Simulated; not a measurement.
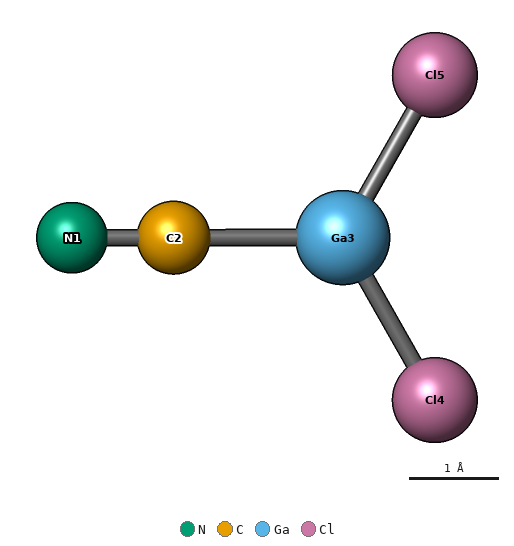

*The starting structure (ball-and-stick view, seen at a tilt; atoms are numbered from 1 in the order of the input). Sticks mark near contacts.*

**Geometry relaxation of CCl$_{2}$GaN**

The run: geometry relaxation of CCl$_{2}$GaN, SMILES N#[C][Ga]([Cl])[Cl]. Method and program: PBE0/def2-SVP, RKS.

The geometry comes from this level: PBE0-D4/def2-TZVP. Figures and captions count atoms from 1; the log counts them from 0 in places.

Log:
```
The last accepted step is kept in runs//last_step.txt (removed where the run ends without a failure and the disk answers)
Functional definition: PBE0
  name "PBE0"
  parameter a = 0.25
  parameter kappa = 0.804
  parameter beta = 0.06672455060314922
  exchange = (1 - a)*pbe_x(kappa = kappa, mu = beta*pi^2/3) + a*exact_x
  correlation = pbe_c(beta = beta)
996 factors; integrals over basis functions are off by at most 2.1e-4 eV
mean field evaluation 1: about -79914.0859 eV, gradient 4.3e1 eV
mean field evaluation 2: about -79904.3777 eV, gradient 7.8e1 eV
mean field evaluation 4: about -79918.1525 eV, gradient 4.4e0 eV
mean field evaluation 8: about -79918.2191 eV, gradient 1.2e-1 eV
mean field -79918.21911824 eV, -2936.9403820807 hartree, gradient 2.6e-5 eV, S^2 0.000000; 0 other end points of the search recorded, 0 dependent functions left out
the calculation of the forces begins
reference -79918.21914329 eV, -2936.9403830013 hartree; 39, 39 occupied and 57, 57 virtual orbitals, 996 factors
relax step   1: F+E_penalty+E_count = -79918.21911824 eV  Δ(F+E_penalty+E_count) = +0.000e0 eV  max|allowed force component| = 8.152e-1 eV/Å  Δτ_max = 0.0000 Å  (27 SCF iters, accepted)
these checks for a lower state are left out or cut short: starts, cluster_reference, orbital_swaps, neighbouring_geometries, increment
996 factors; integrals over basis functions are off by at most 2.1e-4 eV
mean field evaluation 16: about -79918.1892 eV, gradient 1.3e0 eV
mean field -79918.22569200 eV, -2936.9406236622 hartree, gradient 1.9e-5 eV, S^2 0.000000; 0 other end points of the search recorded, 0 dependent functions left out
the calculation of the forces begins
reference -79918.22571708 eV, -2936.9406245838 hartree; 39, 39 occupied and 57, 57 virtual orbitals, 996 factors
relax step   2: F+E_penalty+E_count = -79918.22569200 eV  Δ(F+E_penalty+E_count) = -6.574e-3 eV  max|allowed force component| = 8.253e-2 eV/Å  Δτ_max = 0.0115 Å  (33 SCF iters, accepted)
these checks for a lower state are left out or cut short: starts, cluster_reference, orbital_swaps, neighbouring_geometries, increment
996 factors; integrals over basis functions are off by at most 2.1e-4 eV
mean field -79918.22575506 eV, -2936.9406259794 hartree, gradient 4.8e-6 eV, S^2 0.000000; 0 other end points of the search recorded, 0 dependent functions left out
the calculation of the forces begins
reference -79918.22578014 eV, -2936.9406269009 hartree; 39, 39 occupied and 57, 57 virtual orbitals, 996 factors
relax step   3: F+E_penalty+E_count = -79918.22575506 eV  Δ(F+E_penalty+E_count) = -6.305e-5 eV  max|allowed force component| = 3.981e-3 eV/Å  Δτ_max = 0.0014 Å  (26 SCF iters, accepted)
996 factors; integrals over basis functions are off by at most 2.1e-4 eV
mean field evaluation 32: about -79904.1025 eV, gradient 7.9e1 eV
```

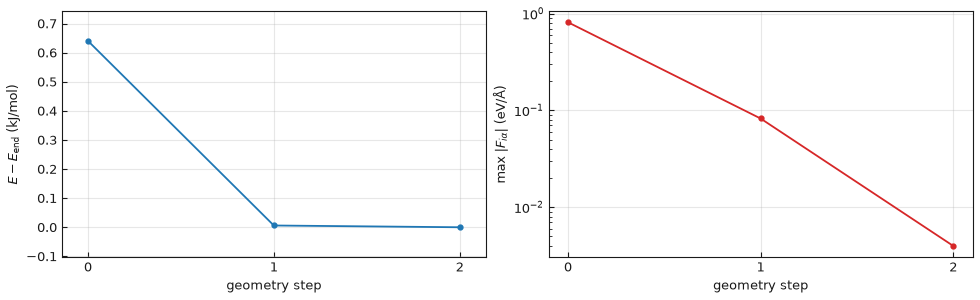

*Progress of the relaxation, step by step (the first geometry is step 0 here and step 1 in the log).*

The atom that moves furthest after the best rigid fit is N1 (0.012 Å). Largest moves by element: N 0.012 Å, Cl 0.011 Å, C 0.004 Å, Ga 0.003 Å. Among the contacts that change: Ga3–Cl4 2.106 → 2.117 Å, N1–C2 1.152 → 1.160 Å. After 2 geometry steps the energy has fallen by 0.64 kJ/mol. Largest force component: 0.82 eV/Å at the start, 0.004 eV/Å at the end. (Atoms are counted from 1 in the order of the input.)

```
mean field -79918.22575506 eV, -2936.9406259794 hartree, gradient 4.8e-6 eV, S^2 0.000000; 1 other end points of the search recorded, 0 dependent functions left out
the calculation of the forces begins
reference -79918.22578014 eV, -2936.9406269009 hartree; 39, 39 occupied and 57, 57 virtual orbitals, 996 factors
Total energy: -79918.22578014 eV, -2936.9406269009 hartree
Atom 0 at     0.913834    -1.324209     1.923097 Å, force    -0.001414     0.002249    -0.002736 eV/Å
Atom 1 at     0.494773    -0.716905     1.027879 Å, force     0.000554    -0.001068     0.000707 eV/Å
Atom 2 at    -0.198424     0.287243    -0.453606 Å, force     0.001777    -0.002549     0.003981 eV/Å
Atom 3 at    -1.742488    -0.525888    -1.651353 Å, force    -0.000464     0.000688    -0.000985 eV/Å
Atom 4 at     0.582206     2.206159    -0.887517 Å, force    -0.000453     0.000681    -0.000967 eV/Å
Dipole moment:    -0.137713     0.199572    -0.294208 e Å
```

Trajectory as extended XYZ (Å, eV, eV/Å), 3 frames, from step=1 to step=3:
```
5
Properties=species:S:1:pos:R:3:forces:R:3 step=1 energy=-79918.21912
N     0.9096   -1.3181    1.9140    0.3815  -0.5526   0.8152
C     0.4935   -0.7150    1.0252   -0.3726   0.5395  -0.7964
Ga   -0.1994    0.2887   -0.4557    0.0698  -0.1042   0.1516
Cl   -1.7355   -0.5262   -1.6432   -0.1506  -0.0727  -0.1214
Cl    0.5817    2.1970   -0.8818    0.0720   0.1900  -0.0490
5
Properties=species:S:1:pos:R:3:forces:R:3 step=2 energy=-79918.22569
N     0.9137   -1.3241    1.9229   -0.0388   0.0564  -0.0825
C     0.4944   -0.7163    1.0271    0.0388  -0.0565   0.0823
Ga   -0.1988    0.2878   -0.4544    0.0057  -0.0083   0.0124
Cl   -1.7425   -0.5271   -1.6506   -0.0062   0.0002  -0.0072
Cl    0.5831    2.2061   -0.8864    0.0005   0.0082  -0.0050
5
Properties=species:S:1:pos:R:3:forces:R:3 step=3 energy=-79918.22576
N     0.9138   -1.3242    1.9231   -0.0014   0.0022  -0.0027
C     0.4948   -0.7169    1.0279    0.0006  -0.0011   0.0007
Ga   -0.1984    0.2872   -0.4536    0.0018  -0.0025   0.0040
Cl   -1.7425   -0.5259   -1.6514   -0.0005   0.0007  -0.0010
Cl    0.5822    2.2062   -0.8875   -0.0005   0.0007  -0.0010
```

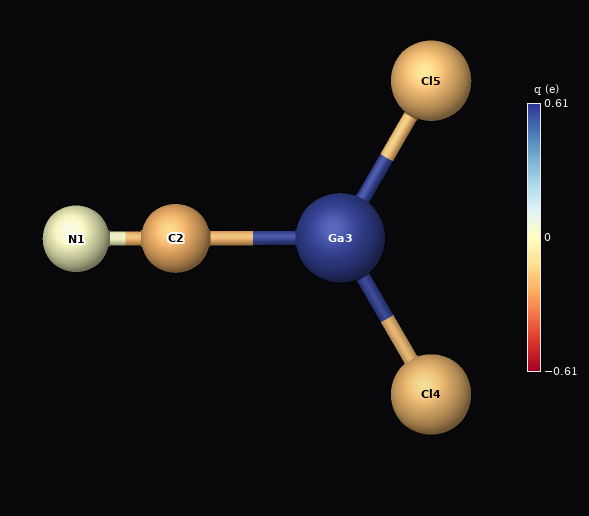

*Mulliken charges, as the colour of each atom (ball-and-stick view, seen on its broad side; atoms are numbered from 1 in the order of the input).*

By element: N +0.01, C −0.21, Ga +0.58 and Cl −0.19 e.

This output came from the following input.

Input:
```yaml
crystal:
  periodic: [false, false, false]
  atoms:
    - {symbol: "N", position_ang: [0.909600, -1.318100, 1.914000]}
    - {symbol: C, position_ang: [0.493500, -0.715000, 1.025200]}
    - {symbol: Ga, position_ang: [-0.199400, 0.288700, -0.455700]}
    - {symbol: Cl, position_ang: [-1.735500, -0.526200, -1.643200]}
    - {symbol: Cl, position_ang: [0.581700, 2.197000, -0.881800]}
basis:
  gaussian: {orbitals: def2-SVP}
hamiltonian: {xc: pbe0}
relax: {}
```

Run as:
```bash
dft run input.yaml --threads 1 --pin off --max-ram 3480MiB --events-out events.jsonl --progress --plain --runs-dir runs
```

Results in brief:

- outcome: converged
- total energy: −2936.940627 hartree
- basis functions: 96
- largest force: 0.005 eV/Å
- SCF solution under orbital rotations: stable
- dipole moment: 1.83 D
- hardware: 1 thread of Arm Neoverse V2, 112 GiB of memory available, shared host
- wall time: 17 s
- peak memory: 0.21 GiB
